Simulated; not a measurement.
Molecular dynamics of ZnH₁₂Cl₂O₆ (part 1 of 3)

The run: molecular dynamics of ZnH₁₂Cl₂O₆ (disordered cell, 21 atoms in the cell). Method and program: DFT r2SCAN-D3(BJ), scalar-relativistic, plane waves, PAW, no spin polarisation.

It belongs to a series of runs on one base structure; here: dynamics from the last frame of the run before.

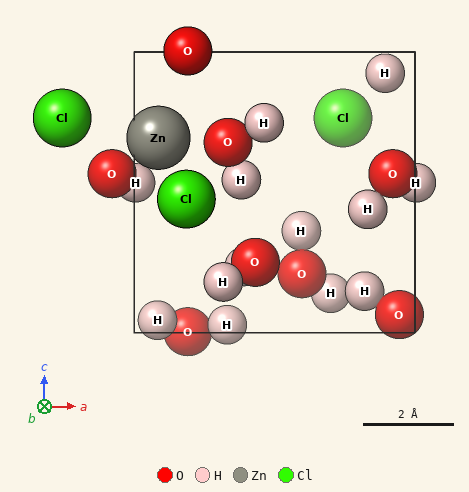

Figure 1. The starting structure (spheres-only view of the cell of the calculation, along the b axis; bonded neighbours outside the cell are drawn too).

**The input**
```yaml
crystal:
  lattice:
    - [6.265827, 0.0, 0.0]
    - [0.0, 6.265827, 0.0]
    - [0.0, 0.0, 6.265827]
  atoms:
    - { symbol: O, position: [0.19092251, 0.9623552, 1.00379496] }
    - { symbol: H, position: [0.08299456, 0.84663375, 1.04473361] }
    - { symbol: H, position: [0.33123237, 0.88964174, 1.02860825] }
    - { symbol: O, position: [0.94463952, 0.582094, 0.06468809] }
    - { symbol: H, position: [0.8205085, 0.59787849, 0.14821057] }
    - { symbol: H, position: [0.89387228, 0.56804219, -0.07548119] }
    - { symbol: O, position: [0.33452292, 0.24326962, 0.67806005] }
    - { symbol: H, position: [0.38175047, 0.30676235, 0.54530571] }
    - { symbol: H, position: [0.46268506, 0.18782445, 0.74779784] }
    - { symbol: O, position: [0.5974939, 0.81840134, 0.21024372] }
    - { symbol: H, position: [0.59548571, 0.84366115, 0.36317593] }
    - { symbol: H, position: [0.69980085, 0.91714414, 0.14072684] }
    - { symbol: O, position: [0.43143435, 0.3662512, 0.25081753] }
    - { symbol: H, position: [0.3921266, 0.51236915, 0.23617405] }
    - { symbol: H, position: [0.31739304, 0.28534622, 0.18094969] }
    - { symbol: O, position: [0.92124094, 0.3682986, 0.56649452] }
    - { symbol: H, position: [1.004728, 0.49914507, 0.53441576] }
    - { symbol: H, position: [0.83172333, 0.34902245, 0.43955581] }
    - { symbol: Zn, position: [0.08634617, 0.04266298, 0.69443947] }
    - { symbol: Cl, position: [0.74358769, 0.95118617, 0.7648579] }
    - { symbol: Cl, position: [0.18579291, 0.77852125, 0.47606928] }
basis:
  ecutwfc: 500.0
kpoints:
  mp_grid: { grid: [1, 1, 1] }
hamiltonian:
  xc: r2scan
  dispersion: d3bj
scf:
  occupations: { method: fermi_dirac, width: 0.02 }
  lower_state_search: "off"
md:
  timestep: 0.5
  n_steps: 60
  ensemble: nve
  temperature: 350.0
  initial_velocities: maxwell_boltzmann
  seed: 184596
```

Command:
```bash
dft run input.yaml --threads 1 --pin off --max-ram 3072MiB --backend cpu --events-out ev --progress --plain --runs-dir out
```

**Log**
```
Warning: md: disabling space-group detection — thermal motion breaks the input geometry's symmetry, so no spatial operation reduces the k-mesh or symmetrises the density; time reversal is kept, so that k and −k are solved as one point where they differ and the mesh holds both, and exact exchange and, on two spinor components, a DFT+U term hold to it where the run has them: on two components no moment then forms, and a state that bears one, which a typed moment (crystal.atoms[].spin; refused beside efield: under a hybrid functional) reaches, can lie lower, under hf by electronvolts; crystal.symmetry.detect: false (a key that needs symmetry detection or time reversal refuses this as the deck is read) with time_reversal: false beside it drops time reversal too
Warning: the engine holds no damping parameters fitted to this dispersion correction and functional, so the run takes those fitted to r2scan beside the three-body term, which d3bj leaves out (hamiltonian.dispersion, under Limitations)
Engine: dft, aarch64-unknown-linux-gnu
Pseudopotentials: kind: paw
Pseudopotential: O, paw, valence charge 6, recommended cutoff 500 eV (meta_gga), O.paw
Pseudopotential: H, paw, valence charge 1, recommended cutoff 500 eV (meta_gga), H.paw
Pseudopotential: Zn, paw, valence charge 12, recommended cutoff 500 eV (meta_gga), Zn.paw
Pseudopotential: Cl, paw, valence charge 7, recommended cutoff 500 eV (meta_gga), Cl.paw
Functional definition: r2SCAN
  parameter k0 = 0.174
  parameter k1 = 0.065
  parameter a1 = 4.9479
  exchange = r2scan_x(k0 = k0, k1 = k1, a1 = a1)
  correlation = r2scan_c
Crystal: 21 atoms, lattice volume = 246.000 Å³
Basis set: ecut = 500 eV, 6235 PW (Γ), exchange–correlation on 192×192×192 points (64 copies of the dense FFT grid, shifted against one another)
Bands: 58, of which v1, the nominal top of the filled ones, is band 37 counted from 1 (36 counted from 0)
Symmetry: 1 space group operations
k-points: 1
Non-local potential: O, projectors of the file, l = 0: 2, l = 1: 2, l = 2: 1
Non-local potential: H, projectors of the file, l = 0: 2, l = 1: 1
Non-local potential: Zn, projectors of the file, l = 0: 2, l = 1: 2, l = 2: 3, l = 3: 1
Non-local potential: Cl, projectors of the file, l = 0: 2, l = 1: 2, l = 2: 2
PAW form: soft (Blöchl's): semilocal exchange-correlation on the pseudo side does not see the compensation charge
PAW frozen core: O, regenerated for the run's functional (the file was generated under x = pbe(κ = 0.804, μ = 0.2195149727645171), c = pbe(β = 0.06672455060314922))
PAW frozen core: Zn, regenerated for the run's functional (the file was generated under x = pbe(κ = 0.804, μ = 0.2195149727645171), c = pbe(β = 0.06672455060314922))
PAW frozen core: Cl, regenerated for the run's functional (the file was generated under x = pbe(κ = 0.804, μ = 0.2195149727645171), c = pbe(β = 0.06672455060314922))
PAW one-centre angular grid: O, 302 points (default); XC on 160 Gauss nodes
PAW one-centre angular grid: H, 302 points (default); XC on 160 Gauss nodes
PAW one-centre angular grid: Zn, 590 points (default); XC on 261 of its mesh's 2673 points in the sphere
PAW one-centre angular grid: Cl, 302 points (default); XC on 160 Gauss nodes
Initial density: superposition of atomic densities (neutral atoms: chi_scale 0, normalization atom), corrected by the library's trained network
Initial wavefunctions: pseudopotential atomic-orbital guess
Functional: x = r2scan, c = r2scan; τ floored in thin density (d = 2e-4 eV/Å³)
SCF iter   1: F=-9101.736834 eV  HF=-9102.123556 eV  |F-HF|=3.87e-1  |Δ(HF+E_count)|=         —  Δρ=7.84e-3  dr2=9.31e-2  dr2_τ=8.93e-1  ethr=1.77e-3  ⟨swp⟩=6.0  Hψ=274  notcnv=0  defer=7
preconditioner: auto → Resta (q_TF=auto, 2.233 Å⁻¹)  ε∞=2.4  [insulator: Δε(μ)=4.647 eV  Ē_g=17.027 eV  σ=0.020 eV  W_gap=1.00  n_scr=32 (ndim 8)  ℏωp=20.4 eV  f_vac=0.204  D(μ)=0.00/eV (n_scr^D=0)  ε∞_Penn≈2.4]
SCF iter   2: F=-9101.778429 eV  HF=-9101.786411 eV  |F-HF|=7.98e-3  |Δ(HF+E_count)|=   3.37e-1  Δρ=3.28e-3  dr2=1.21e-2  dr2_τ=1.98e-3  ethr=1.26e-4  ⟨swp⟩=3.0  Hψ=115  notcnv=0  defer=17
SCF iter   3: F=-9101.780629 eV  HF=-9101.781605 eV  |F-HF|=9.76e-4  |Δ(HF+E_count)|=   4.81e-3  Δρ=2.02e-3  dr2=4.80e-3  dr2_τ=2.13e-4  ethr=1.63e-5  ⟨swp⟩=3.0  Hψ=73  notcnv=0  defer=1
automatic band count: iteration 3 solves 42 bands in place of 58: the levels show a gap, and the empty bands left out lie too high to hold charge; the band table lists the bands solved (type scf.n_extra_bands for more)
SCF iter   4: F=-9101.781041 eV  HF=-9101.781582 eV  |F-HF|=5.41e-4  |Δ(HF+E_count)|=   2.28e-5  Δρ=5.34e-4  dr2=5.31e-4  dr2_τ=8.35e-5  ethr=6.49e-6  ⟨swp⟩=2.0  Hψ=81  notcnv=0  defer=1
SCF iter   5: F=-9101.781473 eV  HF=-9101.781420 eV  |F-HF|=5.26e-5  |Δ(HF+E_count)|=   1.62e-4  Δρ=1.40e-4  dr2=3.82e-5  dr2_τ=3.34e-6  ethr=7.17e-7  ⟨swp⟩=3.0  Hψ=85  notcnv=0  defer=1
SCF iter   6: F=-9101.781474 eV  HF=-9101.781469 eV  |F-HF|=4.75e-6  |Δ(HF+E_count)|=   4.94e-5  Δρ=4.29e-5  dr2=4.11e-6  dr2_τ=4.17e-7  ethr=5.16e-8  ⟨swp⟩=2.0  Hψ=81  notcnv=0  defer=1
SCF iter   7: F=-9101.781481 eV  HF=-9101.781481 eV  |F-HF|=3.47e-7  |Δ(HF+E_count)|=   1.10e-5  Δρ=1.69e-5  dr2=5.20e-7  dr2_τ=6.33e-8  ethr=5.55e-9  ⟨swp⟩=2.0  Hψ=78  notcnv=0  defer=1
SCF iter   8: F=-9101.781481 eV  HF=-9101.781481 eV  |F-HF|=2.19e-8  |Δ(HF+E_count)|=   4.73e-7  Δρ=9.78e-6  dr2=1.77e-7  dr2_τ=2.26e-8  ethr=7.03e-10  ⟨swp⟩=2.0  Hψ=78  notcnv=0  defer=1
SCF iter   9: F=-9101.781481 eV  HF=-9101.781481 eV  |F-HF|=1.49e-8  |Δ(HF+E_count)|=   4.20e-8  Δρ=1.63e-6  dr2=7.42e-9  dr2_τ=4.92e-10  ethr=2.84e-11  ⟨swp⟩=4.0  Hψ=190  notcnv=0
SCF 1 converged in 9 iterations: F = -9101.781481 eV  dr2 = 7.42e-9
  greatest PAW one-centre occupation: 0.989 electrons in one spin orbital (limit 2), on the Zn atom at site 18 (counted from 0), in its partial waves of l = 2
md step     0: t =     0.00 fs  T =   350.0 K  F+E_penalty+E_count = -9101.78148104 eV  E_kin = 0.904820 eV  conserved = -9100.87666105 eV  (9 SCF iters)
Initial density: handed on by an earlier stage of this run
Initial wavefunctions: those handed on with the density
iter 1 solved again at ethr=7.41e-6 eV; its pass at ethr=3.10e-3 eV (dr2=5.49e-3 eV) is discarded
SCF iter   1: F=-9101.793551 eV  HF=-9101.793722 eV  |F-HF|=1.71e-4  |Δ(HF+E_count)|=         —  Δρ=2.21e-3  dr2=5.28e-3  dr2_τ=5.15e-3  ethr=7.41e-6  ⟨swp⟩=3.0  Hψ=253  notcnv=0
automatic band count: iteration 1 solves 42 bands in place of 58: the levels show a gap, and the empty bands left out lie too high to hold charge; the band table lists the bands solved (type scf.n_extra_bands for more)
preconditioner: auto → Resta (q_TF=auto, 2.233 Å⁻¹)  ε∞=3.0  [insulator: Δε(μ)=4.701 eV  Ē_g=14.253 eV  σ=0.020 eV  W_gap=1.00  n_scr=32 (ndim 8)  ℏωp=20.4 eV  f_vac=0.213  D(μ)=0.00/eV (n_scr^D=0)  ε∞_Penn≈3.0]
SCF iter   2: F=-9101.795378 eV  HF=-9101.795071 eV  |F-HF|=3.07e-4  |Δ(HF+E_count)|=   1.35e-3  Δρ=9.70e-4  dr2=7.52e-4  dr2_τ=1.80e-4  ethr=7.14e-6  ⟨swp⟩=2.0  Hψ=88  notcnv=0
SCF iter   3: F=-9101.795460 eV  HF=-9101.795388 eV  |F-HF|=7.22e-5  |Δ(HF+E_count)|=   3.17e-4  Δρ=3.64e-4  dr2=1.39e-4  dr2_τ=2.24e-5  ethr=1.02e-6  ⟨swp⟩=3.0  Hψ=97  notcnv=0
SCF iter   4: F=-9101.795475 eV  HF=-9101.795470 eV  |F-HF|=5.63e-6  |Δ(HF+E_count)|=   8.15e-5  Δρ=5.11e-5  dr2=9.05e-6  dr2_τ=3.78e-7  ethr=1.88e-7  ⟨swp⟩=2.0  Hψ=78  notcnv=0
SCF iter   5: F=-9101.795488 eV  HF=-9101.795489 eV  |F-HF|=1.44e-6  |Δ(HF+E_count)|=   1.97e-5  Δρ=3.45e-5  dr2=2.11e-6  dr2_τ=2.20e-7  ethr=1.22e-8  ⟨swp⟩=2.0  Hψ=79  notcnv=0
SCF iter   6: F=-9101.795489 eV  HF=-9101.795489 eV  |F-HF|=8.38e-9  |Δ(HF+E_count)|=   1.95e-7  Δρ=1.11e-5  dr2=2.29e-7  dr2_τ=1.03e-8  ethr=2.85e-9  ⟨swp⟩=2.0  Hψ=79  notcnv=0
[...]
md step     1: t =     0.50 fs  T =   355.3 K  F+E_penalty+E_count = -9101.79548938 eV  E_kin = 0.918630 eV  conserved = -9100.87685982 eV  (8 SCF iters)
[... from here on the SCF iterations and repeated set-up lines of each step are left out, up to the last step ...]
md step     2: t =     1.00 fs  T =   358.6 K  F+E_penalty+E_count = -9101.80416956 eV  E_kin = 0.926944 eV  conserved = -9100.87722538 eV  (8 SCF iters)
md step     3: t =     1.50 fs  T =   357.7 K  F+E_penalty+E_count = -9101.80228768 eV  E_kin = 0.924745 eV  conserved = -9100.87754260 eV  (8 SCF iters)
md step     4: t =     2.00 fs  T =   351.3 K  F+E_penalty+E_count = -9101.78564989 eV  E_kin = 0.908180 eV  conserved = -9100.87747019 eV  (8 SCF iters)
md step     5: t =     2.50 fs  T =   340.0 K  F+E_penalty+E_count = -9101.75589471 eV  E_kin = 0.878982 eV  conserved = -9100.87691294 eV  (5 SCF iters)
md step     6: t =     3.00 fs  T =   327.0 K  F+E_penalty+E_count = -9101.72165485 eV  E_kin = 0.845444 eV  conserved = -9100.87621045 eV  (4 SCF iters)
md step     7: t =     3.50 fs  T =   316.3 K  F+E_penalty+E_count = -9101.69356406 eV  E_kin = 0.817719 eV  conserved = -9100.87584472 eV  (4 SCF iters)
md step     8: t =     4.00 fs  T =   309.9 K  F+E_penalty+E_count = -9101.67723582 eV  E_kin = 0.801247 eV  conserved = -9100.87598849 eV  (4 SCF iters)
md step     9: t =     4.50 fs  T =   307.2 K  F+E_penalty+E_count = -9101.67063699 eV  E_kin = 0.794227 eV  conserved = -9100.87640991 eV  (4 SCF iters)
md step    10: t =     5.00 fs  T =   305.8 K  F+E_penalty+E_count = -9101.66734086 eV  E_kin = 0.790587 eV  conserved = -9100.87675398 eV  (8 SCF iters)
md step    11: t =     5.50 fs  T =   303.6 K  F+E_penalty+E_count = -9101.66180043 eV  E_kin = 0.784979 eV  conserved = -9100.87682145 eV  (4 SCF iters)
md step    12: t =     6.00 fs  T =   300.1 K  F+E_penalty+E_count = -9101.65251663 eV  E_kin = 0.775874 eV  conserved = -9100.87664273 eV  (3 SCF iters)
md step    13: t =     6.50 fs  T =   296.1 K  F+E_penalty+E_count = -9101.64176825 eV  E_kin = 0.765370 eV  conserved = -9100.87639790 eV  (4 SCF iters)
md step    14: t =     7.00 fs  T =   292.7 K  F+E_penalty+E_count = -9101.63301422 eV  E_kin = 0.756747 eV  conserved = -9100.87626731 eV  (4 SCF iters)
md step    15: t =     7.50 fs  T =   290.8 K  F+E_penalty+E_count = -9101.62820022 eV  E_kin = 0.751890 eV  conserved = -9100.87630978 eV  (4 SCF iters)
md step    16: t =     8.00 fs  T =   290.2 K  F+E_penalty+E_count = -9101.62678200 eV  E_kin = 0.750324 eV  conserved = -9100.87645774 eV  (4 SCF iters)
md step    17: t =     8.50 fs  T =   290.1 K  F+E_penalty+E_count = -9101.62662531 eV  E_kin = 0.750015 eV  conserved = -9100.87661056 eV  (4 SCF iters)
md step    18: t =     9.00 fs  T =   289.6 K  F+E_penalty+E_count = -9101.62542860 eV  E_kin = 0.748697 eV  conserved = -9100.87673117 eV  (4 SCF iters)
md step    19: t =     9.50 fs  T =   288.0 K  F+E_penalty+E_count = -9101.62129639 eV  E_kin = 0.744444 eV  conserved = -9100.87685240 eV  (4 SCF iters)
md step    20: t =    10.00 fs  T =   284.5 K  F+E_penalty+E_count = -9101.61238562 eV  E_kin = 0.735395 eV  conserved = -9100.87699015 eV  (8 SCF iters)
md step    21: t =    10.50 fs  T =   278.4 K  F+E_penalty+E_count = -9101.59679458 eV  E_kin = 0.719728 eV  conserved = -9100.87706667 eV  (4 SCF iters)
md step    22: t =    11.00 fs  T =   269.5 K  F+E_penalty+E_count = -9101.57371948 eV  E_kin = 0.696760 eV  conserved = -9100.87695905 eV  (4 SCF iters)
md step    23: t =    11.50 fs  T =   258.6 K  F+E_penalty+E_count = -9101.54510235 eV  E_kin = 0.668440 eV  conserved = -9100.87666243 eV  (3 SCF iters)
md step    24: t =    12.00 fs  T =   247.2 K  F+E_penalty+E_count = -9101.51552019 eV  E_kin = 0.639160 eV  conserved = -9100.87636053 eV  (3 SCF iters)
md step    25: t =    12.50 fs  T =   237.2 K  F+E_penalty+E_count = -9101.48950467 eV  E_kin = 0.613254 eV  conserved = -9100.87625083 eV  (4 SCF iters)
md step    26: t =    13.00 fs  T =   229.2 K  F+E_penalty+E_count = -9101.46872717 eV  E_kin = 0.592400 eV  conserved = -9100.87632752 eV  (4 SCF iters)
md step    27: t =    13.50 fs  T =   222.7 K  F+E_penalty+E_count = -9101.45205167 eV  E_kin = 0.575643 eV  conserved = -9100.87640833 eV  (4 SCF iters)
md step    28: t =    14.00 fs  T =   217.3 K  F+E_penalty+E_count = -9101.43813845 eV  E_kin = 0.561783 eV  conserved = -9100.87635504 eV  (4 SCF iters)
md step    29: t =    14.50 fs  T =   213.3 K  F+E_penalty+E_count = -9101.42750981 eV  E_kin = 0.551315 eV  conserved = -9100.87619528 eV  (3 SCF iters)
md step    30: t =    15.00 fs  T =   211.3 K  F+E_penalty+E_count = -9101.42229774 eV  E_kin = 0.546261 eV  conserved = -9100.87603694 eV  (8 SCF iters)
md step    31: t =    15.50 fs  T =   212.3 K  F+E_penalty+E_count = -9101.42471861 eV  E_kin = 0.548764 eV  conserved = -9100.87595437 eV  (4 SCF iters)
md step    32: t =    16.00 fs  T =   216.6 K  F+E_penalty+E_count = -9101.43592252 eV  E_kin = 0.559957 eV  conserved = -9100.87596576 eV  (4 SCF iters)
md step    33: t =    16.50 fs  T =   224.2 K  F+E_penalty+E_count = -9101.45565352 eV  E_kin = 0.579593 eV  conserved = -9100.87606088 eV  (4 SCF iters)
md step    34: t =    17.00 fs  T =   234.5 K  F+E_penalty+E_count = -9101.48236296 eV  E_kin = 0.606139 eV  conserved = -9100.87622427 eV  (4 SCF iters)
md step    35: t =    17.50 fs  T =   246.4 K  F+E_penalty+E_count = -9101.51345327 eV  E_kin = 0.637014 eV  conserved = -9100.87643923 eV  (4 SCF iters)
md step    36: t =    18.00 fs  T =   258.7 K  F+E_penalty+E_count = -9101.54557402 eV  E_kin = 0.668899 eV  conserved = -9100.87667546 eV  (4 SCF iters)
md step    37: t =    18.50 fs  T =   270.1 K  F+E_penalty+E_count = -9101.57509848 eV  E_kin = 0.698216 eV  conserved = -9100.87688256 eV  (4 SCF iters)
md step    38: t =    19.00 fs  T =   279.2 K  F+E_penalty+E_count = -9101.59888555 eV  E_kin = 0.721877 eV  conserved = -9100.87700884 eV  (4 SCF iters)
md step    39: t =    19.50 fs  T =   285.5 K  F+E_penalty+E_count = -9101.61506365 eV  E_kin = 0.738039 eV  conserved = -9100.87702501 eV  (3 SCF iters)
md step    40: t =    20.00 fs  T =   288.8 K  F+E_penalty+E_count = -9101.62347941 eV  E_kin = 0.746553 eV  conserved = -9100.87692603 eV  (8 SCF iters)
md step    41: t =    20.50 fs  T =   289.7 K  F+E_penalty+E_count = -9101.62573693 eV  E_kin = 0.748990 eV  conserved = -9100.87674711 eV  (4 SCF iters)
md step    42: t =    21.00 fs  T =   289.3 K  F+E_penalty+E_count = -9101.62456154 eV  E_kin = 0.747958 eV  conserved = -9100.87660325 eV  (4 SCF iters)
md step    43: t =    21.50 fs  T =   288.4 K  F+E_penalty+E_count = -9101.62207668 eV  E_kin = 0.745448 eV  conserved = -9100.87662906 eV  (4 SCF iters)
md step    44: t =    22.00 fs  T =   286.7 K  F+E_penalty+E_count = -9101.61794355 eV  E_kin = 0.741133 eV  conserved = -9100.87681035 eV  (4 SCF iters)
md step    45: t =    22.50 fs  T =   283.4 K  F+E_penalty+E_count = -9101.60966577 eV  E_kin = 0.732727 eV  conserved = -9100.87693888 eV  (3 SCF iters)
md step    46: t =    23.00 fs  T =   278.0 K  F+E_penalty+E_count = -9101.59557749 eV  E_kin = 0.718756 eV  conserved = -9100.87682162 eV  (3 SCF iters)
md step    47: t =    23.50 fs  T =   271.2 K  F+E_penalty+E_count = -9101.57754837 eV  E_kin = 0.701049 eV  conserved = -9100.87649910 eV  (4 SCF iters)
md step    48: t =    24.00 fs  T =   264.7 K  F+E_penalty+E_count = -9101.56044872 eV  E_kin = 0.684274 eV  conserved = -9100.87617427 eV  (4 SCF iters)
md step    49: t =    24.50 fs  T =   260.4 K  F+E_penalty+E_count = -9101.54929021 eV  E_kin = 0.673307 eV  conserved = -9100.87598318 eV  (4 SCF iters)
md step    50: t =    25.00 fs  T =   259.6 K  F+E_penalty+E_count = -9101.54713065 eV  E_kin = 0.671201 eV  conserved = -9100.87592936 eV  (8 SCF iters)
md step    51: t =    25.50 fs  T =   262.6 K  F+E_penalty+E_count = -9101.55482128 eV  E_kin = 0.678833 eV  conserved = -9100.87598855 eV  (4 SCF iters)
md step    52: t =    26.00 fs  T =   268.9 K  F+E_penalty+E_count = -9101.57130582 eV  E_kin = 0.695134 eV  conserved = -9100.87617184 eV  (4 SCF iters)
md step    53: t =    26.50 fs  T =   277.4 K  F+E_penalty+E_count = -9101.59358154 eV  E_kin = 0.717114 eV  conserved = -9100.87646740 eV  (4 SCF iters)
md step    54: t =    27.00 fs  T =   286.3 K  F+E_penalty+E_count = -9101.61703136 eV  E_kin = 0.740257 eV  conserved = -9100.87677464 eV  (4 SCF iters)
md step    55: t =    27.50 fs  T =   294.0 K  F+E_penalty+E_count = -9101.63697380 eV  E_kin = 0.760023 eV  conserved = -9100.87695115 eV  (4 SCF iters)
md step    56: t =    28.00 fs  T =   299.3 K  F+E_penalty+E_count = -9101.65073503 eV  E_kin = 0.773795 eV  conserved = -9100.87694042 eV  (4 SCF iters)
md step    57: t =    28.50 fs  T =   302.4 K  F+E_penalty+E_count = -9101.65847245 eV  E_kin = 0.781655 eV  conserved = -9100.87681713 eV  (4 SCF iters)
md step    58: t =    29.00 fs  T =   303.8 K  F+E_penalty+E_count = -9101.66211071 eV  E_kin = 0.785421 eV  conserved = -9100.87668989 eV  (3 SCF iters)
md step    59: t =    29.50 fs  T =   304.4 K  F+E_penalty+E_count = -9101.66368350 eV  E_kin = 0.787063 eV  conserved = -9100.87662050 eV  (3 SCF iters)
automatic band count: iteration 1 solves 42 bands in place of 58: the levels show a gap, and the empty bands left out lie too high to hold charge; the band table lists the bands solved (type scf.n_extra_bands for more)
preconditioner: auto → Resta (q_TF=auto, 2.233 Å⁻¹)  ε∞=3.0  [insulator: Δε(μ)=4.599 eV  Ē_g=14.457 eV  σ=0.020 eV  W_gap=1.00  n_scr=32 (ndim 8)  ℏωp=20.4 eV  f_vac=0.216  D(μ)=0.00/eV (n_scr^D=0)  ε∞_Penn≈3.0]
[...]
SCF iter   8: F=-9101.664277 eV  HF=-9101.664277 eV  |F-HF|=1.29e-9  |Δ(HF+E_count)|=   1.10e-8  Δρ=1.92e-6  dr2=6.71e-9  dr2_τ=9.47e-10  ethr=2.84e-11  ⟨swp⟩=5.0  Hψ=186  notcnv=0
SCF 61 converged in 8 iterations: F = -9101.664277 eV  dr2 = 6.71e-9
  greatest PAW one-centre occupation: 0.991 electrons in one spin orbital (limit 2), on the Zn atom at site 18 (counted from 0), in its partial waves of l = 2
md step    60: t =    30.00 fs  T =   304.7 K  F+E_penalty+E_count = -9101.66427730 eV  E_kin = 0.787626 eV  conserved = -9100.87665170 eV  (8 SCF iters)
iter 1 solved again at ethr=9.08e-12 eV; its pass at ethr=3.10e-3 eV (dr2=6.72e-9 eV) is discarded
SCF iter   1: F=-9101.664277 eV  HF=-9101.664277 eV  |F-HF|=1.28e-9  |Δ(HF+E_count)|=         —  Δρ=1.92e-6  dr2=6.72e-9  dr2_τ=9.49e-10  ethr=9.08e-12  ⟨swp⟩=10.0  Hψ=366  notcnv=0
preconditioner: auto → Resta (q_TF=auto, 2.233 Å⁻¹)  ε∞=2.4  [insulator: Δε(μ)=4.600 eV  Ē_g=17.118 eV  σ=0.020 eV  W_gap=1.00  n_scr=32 (ndim 8)  ℏωp=20.4 eV  f_vac=0.216  D(μ)=0.00/eV (n_scr^D=0)  ε∞_Penn≈2.4]
SCF iter   2: F=-9101.664277 eV  HF=-9101.664277 eV  |F-HF|=2.25e-9  |Δ(HF+E_count)|=   1.64e-9  Δρ=5.50e-7  dr2=1.09e-9  dr2_τ=1.49e-10  ethr=9.08e-12  ⟨swp⟩=4.0  Hψ=164  notcnv=0
SCF 62 converged in 2 iterations: F = -9101.664277 eV  dr2 = 1.09e-9
```

Time and hardware: the r2SCAN-D3(BJ) dynamics run behind this (21 atoms in its input) took 12 min of wall time on one thread of Arm Neoverse V2, with a peak memory of 0.83 GiB. The host was shared with other jobs. The program was a development build.
